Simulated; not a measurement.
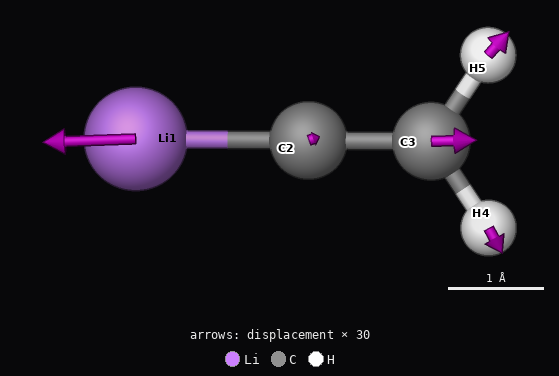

A relaxation of C$_{2}$H$_{2}$Li (multiplicity 2). The starting structure is drawn; purple arrows show the displacements, 30 times their true length. The two geometries are superimposed by the best rigid fit.

Style: ball-and-stick. Shown face on.

Method: UKS PBE0-D4/def2-TZVP.

The input:
```yaml
crystal:
  periodic: [false, false, false]
  atoms:
    - {symbol: Li, position_ang: [-2.354770, 0.525950, -0.601990]}
    - {symbol: C, position_ang: [-0.622350, 0.136860, -0.158480]}
    - {symbol: C, position_ang: [0.610380, -0.136470, 0.156100]}
    - {symbol: H, position_ang: [1.001480, -1.154910, 0.242920]}
    - {symbol: H, position_ang: [1.365260, 0.628580, 0.361450]}
basis:
  gaussian: {orbitals: def2-TZVP}
magnetization: {spin_polarized: true, initial_magnetization: 1}
hamiltonian: {xc: pbe0, dispersion: d4}
relax: {f_tol: 0.005, max_steps: 200}
```

Launched with:
```bash
dft run in.yaml --threads 2 --pin off --events-out ev --progress --plain --max-ram 4352MiB
```

> Describe the change and its energy.

The atom that moves furthest after the best rigid fit is Li1 (0.033 Å). By element the largest moves are Li 0.033 Å, C 0.016 Å, H 0.011 Å. Among the contacts that change: Li1–C2 1.830 → 1.867 Å, C2–C3 1.301 → 1.314 Å. After 3 accepted moves (4 points after the start) the energy has fallen by 0.013 eV. Largest force component: 0.71 eV/Å at the start, 0.00073 eV/Å at the end. The line search rejected the trial step at point 2 of the run, counted from 0.

Time and hardware: the PBE0-D4/def2-TZVP relaxation behind this (5 atoms in its input) took 3 s (wall time) on 2 threads of AMD EPYC 9R45. The host was shared, so the time is rough. The program was a development build.
